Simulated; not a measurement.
# Electron bands of 1T-GeBr₂ monolayer

1T-GeBr₂ monolayer; a = 4.002 Å in the plane. The bands below were computed with PBE (a plane-wave cutoff of 420 eV and 18 × 18 × 1 k-points). Zero is the top of the valence band.

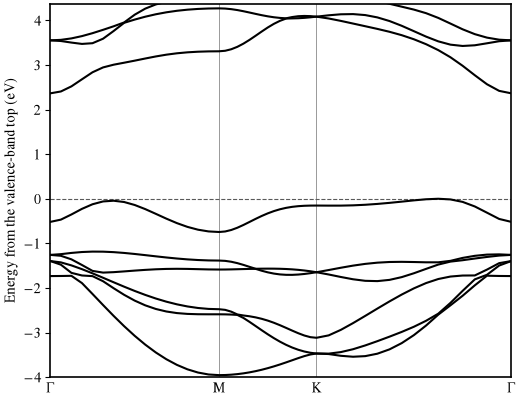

## Questions

1. Where on the path does the valence band peak?
2. Where does the lowest empty state lie?
3. Is the gap on this path direct, and how large is it?

## Answers

1. Between Γ and K (about 38 % of the way from Γ).
2. At Γ.
3. Indirect, 2.36 eV; the smallest vertical gap is 2.87 eV.

Gaps from PBE tend to fall short of measured ones, often by a third or more. Spin–orbit coupling isn't included.

Run time: 8 s on 4 threads of AMD EPYC 9R14 (Zen 4), shared host (SCF, bands and DOS, PBE-D3(BJ), GeBr2, 3 atoms, k-mesh 18×18×1, cutoff 420 eV).
